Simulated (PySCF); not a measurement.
# C₅H₇N: NMR shifts, electronic excitations and K edges in gas and solvents, part 2 of 2

PySCF 2.14.0. Atoms count from 0. The steps go on from the part before.

## (8) K-edge absorption: BHandHLYP/aug-pcX-1+pcseg-1

Job settings and geometry (Å):

```
{"job": {"kind": "xas", "xc": "BHandHLYP", "basis": {"default": "aug-pcX-1", "H": "pcseg-1"}}, "charge": 0, "multiplicity": 1}
C     -1.973945    -0.135279     0.271779
C     -0.541891    -0.333963    -0.090816
C      0.493672    -0.076413     0.710781
C      1.930653    -0.292398     0.323447
C      2.716634     0.939777     0.364971
N      3.323033     1.924181     0.411958
H     -2.536536    -1.080245     0.194134
H     -2.459024     0.575410    -0.417737
H     -2.086364     0.249459     1.295669
H     -0.339779    -0.722090    -1.098356
H      0.319408     0.318650     1.718473
H      2.414061    -1.015167     1.004297
H      2.000338    -0.717250    -0.690631
```

Method: core-valence-separated TDA BHandHLYP/aug-pcX-1 H:pcseg-1, K edges, non-relativistic, gas phase.

Log:

```text
coarse grid: 10832 points
cycle   1  E = -249.1673973985  dE =  7.281e-01  |g| = 4.819e-01  |ddm| = 4.637e+00
cycle   2  E = -249.1006801308  dE =  6.672e-02  |g| = 7.823e-01  |ddm| = 1.155e+00
cycle   3  E = -249.2304662466  dE = -1.298e-01  |g| = 5.641e-02  |ddm| = 6.762e-01
cycle   4  E = -249.2311117164  dE = -6.455e-04  |g| = 3.367e-02  |ddm| = 1.323e-01
cycle   5  E = -249.2313932324  dE = -2.815e-04  |g| = 4.001e-03  |ddm| = 5.184e-02
cycle   6  E = -249.2313969050  dE = -3.673e-06  |g| = 2.327e-03  |ddm| = 8.164e-03
final grid: 104640 points
cycle   7  E = -249.2761626959  dE = -6.742e-05  |g| = 3.659e-03  |ddm| = 4.300e-02
cycle   8  E = -249.2761616671  dE =  1.029e-06  |g| = 4.015e-03  |ddm| = 8.872e-03
cycle   9  E = -249.2761654059  dE = -3.739e-06  |g| = 7.526e-04  |ddm| = 5.120e-03
cycle  10  E = -249.2761654939  dE = -8.807e-08  |g| = 4.392e-04  |ddm| = 8.553e-04
cycle  11  E = -249.2761655307  dE = -3.677e-08  |g| = 8.527e-05  |ddm| = 3.836e-04
cycle  12  E = -249.2761655325  dE = -1.780e-09  |g| = 1.551e-05  |ddm| = 9.428e-05
cycle  13  E = -249.2761655325  dE = -6.349e-11  |g| = 4.093e-06  |ddm| = 3.077e-05
converged SCF energy = -249.2761655325

C K edge
   eV          f      from atoms
  282.811   0.06380   C1
  283.030   0.05912   C2
  284.052   0.06343   C4
  284.115   0.06553   C4
  285.583   0.00640   C0
  285.607   0.00288   C0
  286.044   0.01810   C1
  286.248   0.01683   C2
  286.254   0.03059   C0
  286.463   0.03201   C0
  286.571   0.01127   C3
  286.755   0.00805   C2
  286.865   0.00109   C4
  286.906   0.02479   C3
  286.947   0.00297   C0
  287.011   0.00440   C3
  287.016   0.00179   C1
  287.110   0.00833   C2
  287.234   0.00250   C1
  287.437   0.00398   C2
  287.508   0.00409   C0
  287.517   0.00497   C4
  287.531   0.00411   C2
  287.606   0.00227   C1

N K edge
   eV          f      from atoms
  397.275   0.06296   N5
  397.441   0.06290   N5
  400.808   0.00045   N5
  401.759   0.00069   N5
  401.791   0.00080   N5
  402.003   0.00164   N5
  402.080   0.00021   N5
  402.560   0.00174   N5
```

Run time: 58 s. Hardware: 1 thread, shared host.

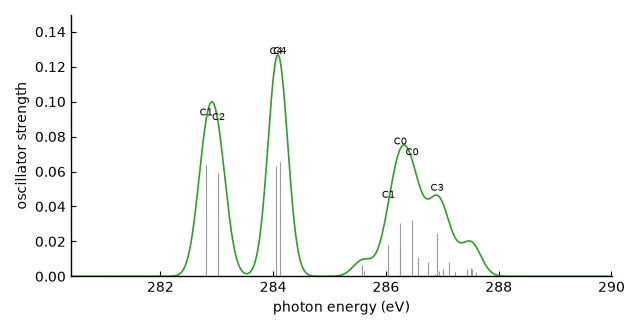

The C K edge. Lines are broadened to a width of 0.40 eV (Gaussian).

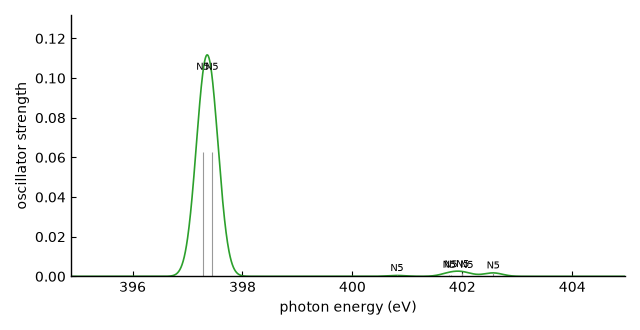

The N K edge. Lines are broadened to a width of 0.40 eV (Gaussian).

## (9) Run by run: NMR shifts

Shifts (ppm) of some atoms, chosen among heavy atoms and hydrogens apart, means over like atoms, with basis size and wall time:

```
                             run     C1     C4    C3    C0    H9   H11     N5  functions  time
       PBE0/pcSseg-1 in methanol  145.0  129.8  23.6  21.7  6.07  3.15  283.8        137  34 s
PBE0/pcSseg-1 in tetrahydrofuran  144.4  128.5  23.5  21.6  6.02  3.08  287.0        137  31 s
```

The continuum's effect on the ground state:

```
        solvent      ε  polarisation energy (Eh)  μ (D)
tetrahydrofuran   7.43                   -0.0109   5.27
       methanol  32.61                   -0.0134   5.44
```

## (10) Comparing the runs: electronic excitations

Excitations and ground-state properties, with basis size and wall time:

```
                               run  lowest singlet (eV)  brightest (eV)      f  gap (eV)  α (Å³)  μ (D)  functions  time
                   B3LYP/def2-SVPD                 6.69            7.22  0.170      7.06    9.87   4.39        176  62 s
       B3LYP/def2-SVPD in methanol                 6.45            6.45  0.175      6.97   13.01   5.56        176  50 s
B3LYP/def2-SVPD in tetrahydrofuran                 6.48            6.48  0.191      6.99   12.40   5.37        176  49 s
```

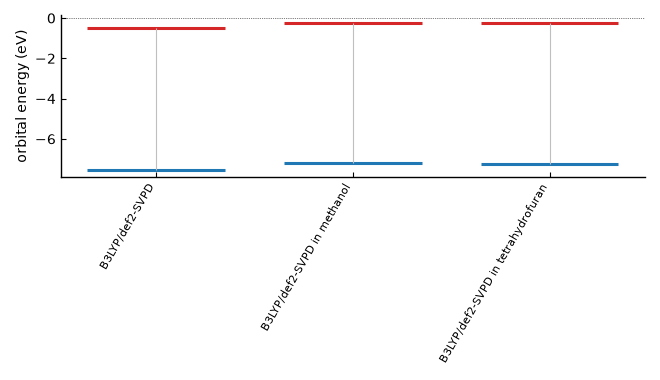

HOMO (blue) and LUMO (red) run by run.

The continuum's effect on the ground state:

```
        solvent      ε  polarisation energy (Eh)  μ (D)
tetrahydrofuran   7.43                   -0.0112   5.37
       methanol  32.61                   -0.0138   5.56
```

## (11) Outcome

The summary covers parts 1 to 2.

| quantity | value |
| --- | --- |
| point group | C1 |
| rotational constants (main isotopes) | 12.65, 1.48, 1.41 GHz |
| ¹³C shifts against TMS (PBE0/pcSseg-1, methanol) | 145.0, 129.8, 127.5, 23.6, 21.7 ppm |
| ¹H shifts against TMS (PBE0/pcSseg-1, methanol, means over atoms taken as alike) | 6.07, 5.62, 3.15, 1.90 ppm |
| ¹⁵N shifts against NH3 (PBE0/pcSseg-1, methanol) | 283.8 ppm |
| lowest singlet (B3LYP/def2-SVPD) | 6.69 eV (185 nm), f = 0.107 |
| brightest single state of those computed | state 3, 7.22 eV, f = 0.170 |
| C K edge | first line 282.81 eV, strongest 284.12 eV (f = 0.066) |
| N K edge | first line 397.27 eV, strongest 397.27 eV (f = 0.063) |
| range of the shift of N5 | 283.8 to 287.0 ppm |
| range of the lowest singlet | 6.45 to 6.69 eV |

**Reading.** Relaxing lowered the energy by 0.058 eV in 4 steps; the close pair that moved most is C3–C4, from 1.443 to 1.462 Å. At PBE0/pcSseg-1: The widest tensor belongs to N5: span 479 ppm, with a paramagnetic part of -356 ppm. The first singlet state (HOMO→LUMO+1 0.57, HOMO→LUMO 0.38) lies at 6.69 eV and is bright; of the 6 states computed, the strongest absorption comes from state 3 at 7.22 eV. At the C edge the strongest single line lifts a 1s electron of C4 into several orbitals, led by LUMO+11 (weight 0.27), 1.3 eV above the first line. At the N edge the strongest single line lifts a 1s electron of N5 into several orbitals, led by LUMO+8 (weight 0.25), and it is the first line. Absolute edge energies from this method are off by several eV; spacings are better. Across the 2 runs the shift of N5 moves most, between 283.8 (PBE0/pcSseg-1 in methanol) and 287.0 ppm (PBE0/pcSseg-1 in tetrahydrofuran). The continuum holds electrostatics alone: no hydrogen bonds to the solvent, and the gas-phase geometry is kept. The lowest singlet runs from 6.45 eV (B3LYP/def2-SVPD in methanol) to 6.69 eV (B3LYP/def2-SVPD), while the orbital gap spans 6.97 to 7.06 eV. The lowest state need not be the same one in every run.
